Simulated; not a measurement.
# C7H17Al: what the fields show

Input file:

```
crystal:
  periodic: [false, false, false]
  atoms:
    - {symbol: Al, position_ang: [-0.523293, -0.778619, -0.737683]}
    - {symbol: C, position_ang: [0.963937, -0.850493, 0.813796]}
    - {symbol: C, position_ang: [0.426739, -1.078497, -2.434172]}
    - {symbol: C, position_ang: [-1.841691, -2.045916, -0.017618]}
    - {symbol: C, position_ang: [-0.985962, 1.154696, -0.417253]}
    - {symbol: C, position_ang: [0.131507, 1.116971, 0.494064]}
    - {symbol: C, position_ang: [1.384692, 1.793305, 0.013374]}
    - {symbol: C, position_ang: [-0.173716, 1.290934, 1.951983]}
    - {symbol: H, position_ang: [1.302097, -1.691601, 0.186274]}
    - {symbol: H, position_ang: [0.445831, -1.254861, 1.682942]}
    - {symbol: H, position_ang: [1.876557, -0.355014, 1.126747]}
    - {symbol: H, position_ang: [0.838559, -2.092897, -2.486220]}
    - {symbol: H, position_ang: [1.261893, -0.386359, -2.585317]}
    - {symbol: H, position_ang: [-0.242783, -0.961830, -3.292707]}
    - {symbol: H, position_ang: [-2.245533, -1.724034, 0.947670]}
    - {symbol: H, position_ang: [-1.401642, -3.038765, 0.128073]}
    - {symbol: H, position_ang: [-2.691137, -2.166351, -0.698168]}
    - {symbol: H, position_ang: [-1.966310, 1.267164, 0.037723]}
    - {symbol: H, position_ang: [-0.835885, 1.738635, -1.321648]}
    - {symbol: H, position_ang: [1.653692, 1.469068, -0.992871]}
    - {symbol: H, position_ang: [1.179919, 2.868806, -0.030105]}
    - {symbol: H, position_ang: [2.235463, 1.634802, 0.676888]}
    - {symbol: H, position_ang: [-1.037678, 0.697694, 2.254496]}
    - {symbol: H, position_ang: [-0.427157, 2.346351, 2.103776]}
    - {symbol: H, position_ang: [0.671903, 1.046711, 2.595958]}
basis:
  gaussian: {orbitals: def2-TZVPP}
hamiltonian: {xc: pbe0, dispersion: d4}
output: {orbitals: {seedname: orbitals}}
```

Launched as:

```sh
dft run in.yaml --threads 5 --pin off --events-out ev --progress --plain --max-ram 66560MiB --backend cuda --devices 0, --max-vram 37GiB
```

A transition-state structure; geometry: PBE0-D4/def2-TZVP.

The calculation used an electronic-structure code, RKS PBE0-D4/def2-TZVPP.

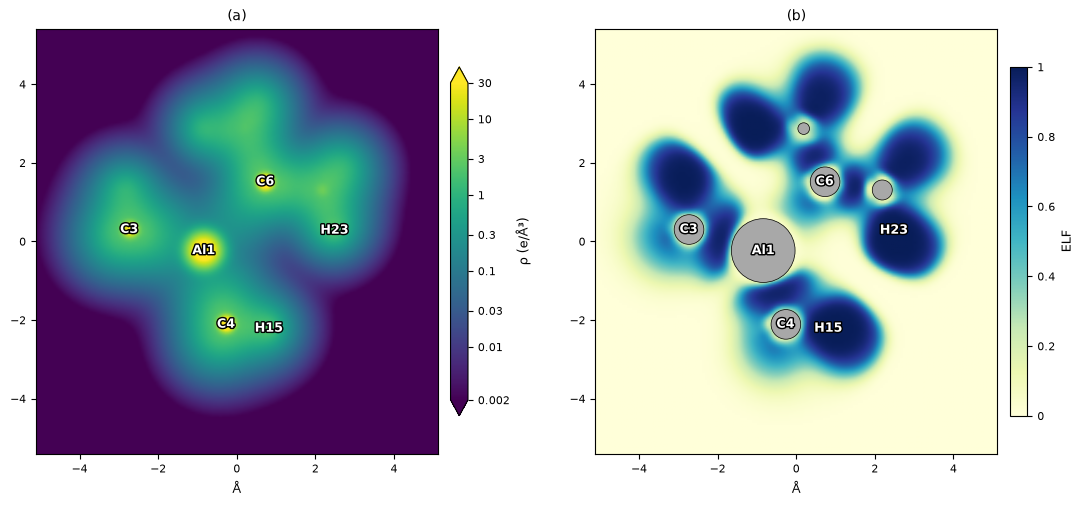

Figure 1. (a) electron density; (b) ELF on the plane of atoms C4, Al1 and C6. Grey discs cover the atomic cores in the ELF map.

**Interpret the plot.**

The section cuts through Al, C and H sites.
C–Al (1.97 Å): ρ at the midpoint is about 0.7 e/Å³; the ELF peaks at about 0.95 between the atoms, as expected for a shared but strongly polarised pair.
C–H (1.09 Å): the density is about 1.9 e/Å³ at the midpoint; the ELF climbs to about 1 towards the hydrogen, as it does in any bond to H (a covalent bond by its length).

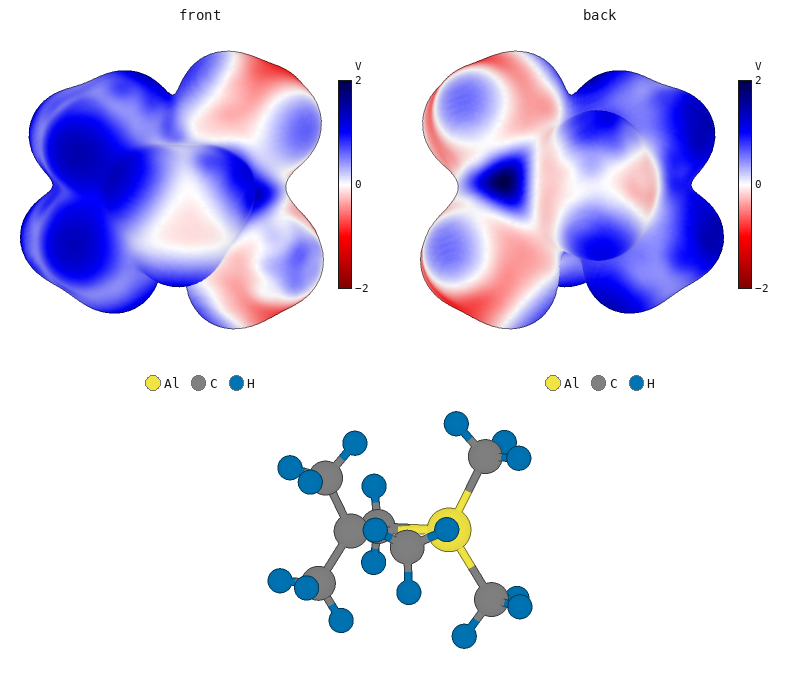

Figure 2. The molecular electrostatic potential painted on the density surface at 0.004 e/bohr³, seen from the front and from behind; the colour scale runs from red (negative) to blue (positive). The bare structure is drawn below in the same view.

**Where is the surface potential most negative and most positive?**

The most negative region (about −0.8 V) lies over C3 and C4, the most positive (about +1.6 V) over Al1.

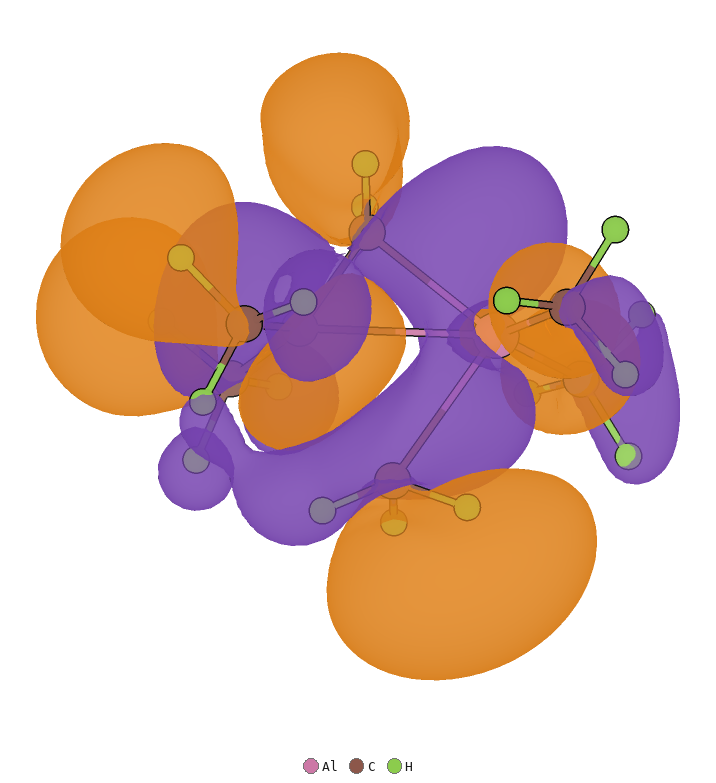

Figure 3. The LUMO at ±0.04 Å⁻³ᐟ² (orange and purple are the two phases), seen from one side.

**Describe this orbital and give its energy.**

Its weight (Hirshfeld) is mainly on C6 (about 35 %), C2 (about 15 %), Al1 (about 10 %) and C5 (about 10 %). Its energy is −0.73 eV.

Run time: the PBE0-D4/def2-TZVPP run behind this (25 atoms in its input) needed 7.5 s on one NVIDIA H100 GPU, with 5 threads of AMD EPYC 7R13. The host and GPU were shared with other jobs. The program was a development build.
